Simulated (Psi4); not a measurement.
**Single-point calculation, with input and output: CH₃Cl₃Si**

- system: CH₃Cl₃Si, SMILES C[Si](Cl)(Cl)Cl
- method: PBE0/6-31G*, RKS (Psi4 1.11)

The geometry comes from this level: PBE0-D4/def2-TZVP.

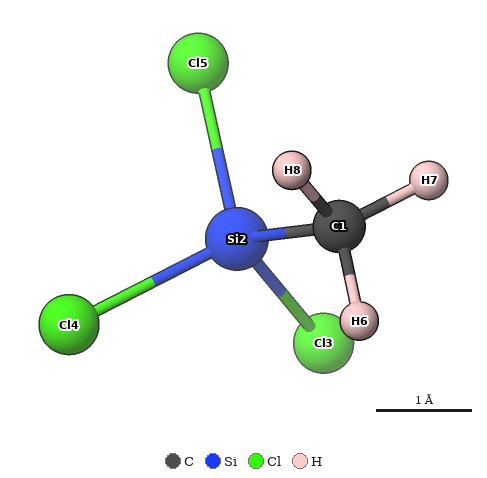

**Figure 1.** The input geometry (ball-and-stick view, seen at an oblique angle; atoms are numbered from 1 in the order of the input). Bond lengths as drawn: Cl–Si 2.04 Å, C–H 1.09 Å and C–Si 1.84 Å.

Input file (calc.dat)
```
memory 1600 MB

molecule {
  C     -0.728900    -0.279600     0.686100
  Si     0.568900     0.197900    -0.528700
  Cl     2.360400    -0.640000    -0.033600
  Cl     0.065900    -0.429500    -2.402200
  Cl     0.801200     2.223000    -0.573800
  H     -0.844500    -1.365200     0.700800
  H     -0.448300     0.061100     1.684800
  H     -1.682600     0.175200     0.410800
  units angstrom
  symmetry c1
}

set globals {
  basis 6-31G*
  reference rks
  scf_type df
  scf_initial_accelerator ediis
}

energy("pbe0")
```

Machine: 1 thread of Intel Xeon (Sapphire Rapids), 16 GiB of memory available, shared host.

Command:
```bash
psi4 calc.dat calc.out -n 1
```

Output
```
Psi4 1.11 release

   => Loading Basis Set <=

    Name: 6-31G*
    Role: ORBITAL
    Keyword: BASIS

         ---------------------------------------------------------
                                   SCF
                              RKS Reference
                        1 Threads,   1525 MiB Core
         ---------------------------------------------------------

  ==> Geometry <==

    Molecular point group: c1
    Full point group: C1

    Geometry (in Angstrom), charge = 0, multiplicity = 1:

       Center              X                  Y                   Z               Mass
    ------------   -----------------  -----------------  -----------------  -----------------
         C           -1.520157985365    -0.559372309168     1.422929277055    12.000000000000
         SI          -0.222357985365    -0.081872309168     0.208129277055    27.976926534650
         CL           1.569142014635    -0.919772309168     0.703229277055    34.968852682000
         CL          -0.725357985365    -0.709272309168    -1.665370722945    34.968852682000
         CL           0.009942014635     1.943227690832     0.163029277055    34.968852682000
         H           -1.635757985365    -1.644972309168     1.437629277055     1.007825032230
         H           -1.239557985365    -0.218672309168     2.421629277055     1.007825032230
         H           -2.473857985365    -0.104572309168     1.147629277055     1.007825032230

  Running in c1 symmetry.

  Rotational constants: A =      0.05864  B =      0.05863  C =      0.04378 [cm^-1]
  Rotational constants: A =   1757.84367  B =   1757.79709  C =   1312.58342 [MHz]
  Nuclear repulsion =  440.297333645516005

  Charge       = 0
  Multiplicity = 1
  Electrons    = 74
  Nalpha       = 37
  Nbeta        = 37

  ==> Algorithm <==

  SCF Algorithm Type is DF.
  DIIS enabled.
  MOM disabled.
  Fractional occupation disabled.
  Guess Type is SAD.
  Energy threshold   = 1.00e-06
  Density threshold  = 1.00e-06
  Integral threshold = 1.00e-12

  ==> Primary Basis <==

  Basis Set: 6-31G*
    Blend: 6-31G*
    Number of shells: 44
    Number of basis functions: 97
    Number of Cartesian functions: 97
    Spherical Harmonics?: false
    Max angular momentum: 2

  ==> DFT Potential <==

   => LibXC <=

    Version 7.1.2

   => Composite Functional: PBE0 <=

    PBE0 Hyb-GGA Exchange-Correlation Functional

    Deriv               =              1
    GGA                 =           TRUE
    Meta                =          FALSE

    Exchange Hybrid     =           TRUE
    MP2 Hybrid          =          FALSE

   => Exchange Functionals <=

    0.7500   Perdew, Burke & Ernzerhof

   => Exact (HF) Exchange <=

    0.2500               HF

   => Correlation Functionals <=

    1.0000   Perdew, Burke & Ernzerhof

   => LibXC Density Thresholds  <==

    XC_HYB_GGA_XC_PBEH:  1.00E-15

   => Molecular Quadrature <=

    Radial Scheme          =       TREUTLER
    Pruning Scheme         =           NONE
    Nuclear Scheme         =       TREUTLER

    Blocking Scheme        =         OCTREE
    BS radius alpha        =              1
    Pruning alpha          =              1
    Radial Points          =             75
    Spherical Points       =            302
    Total Points           =         169818
    Total Blocks           =           1347
    Max Points             =            256
    Max Functions          =             93
    Weights Tolerance      =       1.00E-15

   => Loading Basis Set <=

    Name: (6-31G* AUX)
    Role: JKFIT
    Keyword: DF_BASIS_SCF

  ==> Integral Setup <==

  DFHelper Memory: AOs need 0.052 GiB; user supplied 0.758 GiB.
  SCF_SUBTYPE=INCORE selected. In-core MEM_DF algorithm will be used.
  Using in-core AOs.

  ==> MemDFJK: Density-Fitted J/K Matrices <==

    J tasked:                   Yes
    K tasked:                   Yes
    wK tasked:                   No
    Memory [MiB]:               775
    Algorithm:                 Core
    Schwarz Cutoff:           1E-12
    Mask sparsity (%):       2.8696
    Fitting Condition:        1E-10

   => Auxiliary Basis Set <=

  Basis Set: (6-31G* AUX)
    Blend: CC-PVDZ-JKFIT
    Number of shells: 195
    Number of basis functions: 676
    Number of Cartesian functions: 676
    Spherical Harmonics?: false
    Max angular momentum: 3

  Cached 100.0% of DFT collocation blocks in 0.360 [GiB].

  Minimum eigenvalue in the overlap matrix is 6.1640718568E-03.
  Reciprocal condition number of the overlap matrix is 9.6616048188E-04.
    Using symmetric orthogonalization.

  ==> Pre-Iterations <==

  SCF Guess: Superposition of Atomic Densities via on-the-fly atomic UHF (no occupation information).

   -------------------------
    Irrep   Nso     Nmo
   -------------------------
     A         97      97
   -------------------------
    Total      97      97
   -------------------------

  ==> Iterations <==

                           Total Energy        Delta E     RMS |[F,P]|

   @DF-RKS iter SAD: -1709.39531218287243   -1.70940e+03   0.00000e+00
   @DF-RKS iter   1: -1709.31241079984284    8.29014e-02   6.01622e-03 EDIIS/DIIS
   @DF-RKS iter   2: -1709.30667761946370    5.73318e-03   5.82826e-03 EDIIS/DIIS
   @DF-RKS iter   3: -1709.48196224042840   -1.75285e-01   5.91854e-04 EDIIS/DIIS
   @DF-RKS iter   4: -1709.48374497472059   -1.78273e-03   1.33972e-04 EDIIS/DIIS
   @DF-RKS iter   5: -1709.48382152146883   -7.65467e-05   5.12102e-05 DIIS
   @DF-RKS iter   6: -1709.48383568791542   -1.41664e-05   6.74285e-06 DIIS
   @DF-RKS iter   7: -1709.48383593114977   -2.43234e-07   6.05964e-07 DIIS
  Energy and wave function converged.

  ==> Post-Iterations <==

   Electrons on quadrature grid:
      Ntotal   =   74.0000156061 ; deviation = 1.561e-05

    Orbital Energies [Eh]
    ---------------------

    Doubly Occupied:

       1A   -101.728599     2A   -101.728597     3A   -101.728585
       4A    -66.372727     5A    -10.253967     6A     -9.547143
       7A     -9.547133     8A     -9.547121     9A     -7.280909
      10A     -7.280892    11A     -7.280877    12A     -7.274588
      13A     -7.274582    14A     -7.274574    15A     -7.274517
      16A     -7.274505    17A     -7.274494    18A     -5.436603
      19A     -3.772138    20A     -3.772132    21A     -3.768480
      22A     -0.899970    23A     -0.859213    24A     -0.859198
      25A     -0.755573    26A     -0.551645    27A     -0.469291
      28A     -0.469288    29A     -0.430229    30A     -0.430225
      31A     -0.427539    32A     -0.374558    33A     -0.374554
      34A     -0.350183    35A     -0.350175    36A     -0.346130
      37A     -0.338460

    Virtual:

      38A      0.009064    39A      0.037586    40A      0.037598
      41A      0.071863    42A      0.122506    43A      0.135845
      44A      0.135855    45A      0.209872    46A      0.232479
      47A      0.232486    48A      0.320369    49A      0.371832
      50A      0.371841    51A      0.402551    52A      0.402554
      53A      0.420806    54A      0.491589    55A      0.491595
      56A      0.497714    57A      0.522752    58A      0.522765
      59A      0.537096    60A      0.595875    61A      0.620312
      62A      0.620324    63A      0.675777    64A      0.675808
      65A      0.741103    66A      0.744522    67A      0.744535
      68A      0.807895    69A      0.850763    70A      0.860787
      71A      0.860794    72A      0.867335    73A      0.867671
      74A      0.867677    75A      0.876835    76A      0.876848
      77A      0.886487    78A      0.971989    79A      0.971995
      80A      0.994064    81A      1.021716    82A      1.021724
      83A      1.023791    84A      1.199700    85A      1.234411
      86A      1.324046    87A      1.324083    88A      1.725597
      89A      1.725617    90A      2.185047    91A      2.250766
      92A      2.250816    93A      2.938214    94A      4.178030
      95A      4.292123    96A      4.292191    97A      4.328920

    Final Occupation by Irrep:
              A
    DOCC [    37 ]
    NA   [    37 ]
    NB   [    37 ]

  @DF-RKS Final Energy: -1709.48383593114977

   => Energetics <=

    Nuclear Repulsion Energy =            440.2973336455160052
    One-Electron Energy =               -3237.9236199501146984
    Two-Electron Energy =                1172.5104960757357730
    DFT Exchange-Correlation Energy =     -84.3680457022869774
    Empirical Dispersion Energy =           0.0000000000000000
    VV10 Nonlocal Energy =                  0.0000000000000000
    Total Energy =                      -1709.4838359311497697

Computation Completed

Properties will be evaluated at   0.000000,   0.000000,   0.000000 [a0]

Properties computed using the SCF density matrix

 Multipole Moments:

 ------------------------------------------------------------------------------------
     Multipole            Electronic (a.u.)      Nuclear  (a.u.)        Total (a.u.)
 ------------------------------------------------------------------------------------

 L = 1.  Multiply by 2.5417464519 to convert [e a0] to [Debye]
 Dipole X            :          5.1360141           -5.8010641           -0.6650500
 Dipole Y            :          1.8895779           -2.1345418           -0.2449639
 Dipole Z            :         -4.8074449            5.4298757            0.6224308
 Magnitude           :                                                    0.9432491

 ------------------------------------------------------------------------------------

	total time  =          4 seconds =       0.07 minutes

    Psi4 run time: 0:00:04.20
```

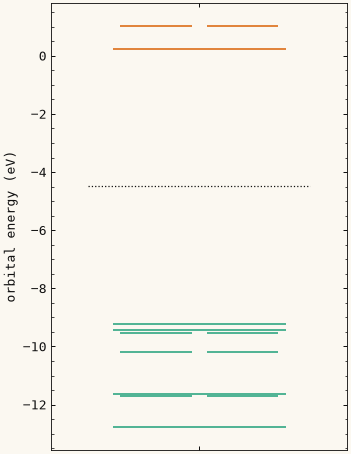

**Figure 2.** Orbital energies near the frontier; the dotted line parts filled from empty levels, and levels within 0.02 eV of each other stand side by side. Highest filled −9.21 eV, lowest empty 0.25 eV, 9.46 eV apart.

Key numbers

| quantity | value |
| --- | --- |
| outcome | converged |
| total energy | −1709.483836 hartree |
| basis functions | 97 |
| HOMO | −9.21 eV |
| LUMO | 0.25 eV |
| dipole moment | 2.40 D |
| wall time | 5.4 s |
| peak memory | 0.64 GiB |
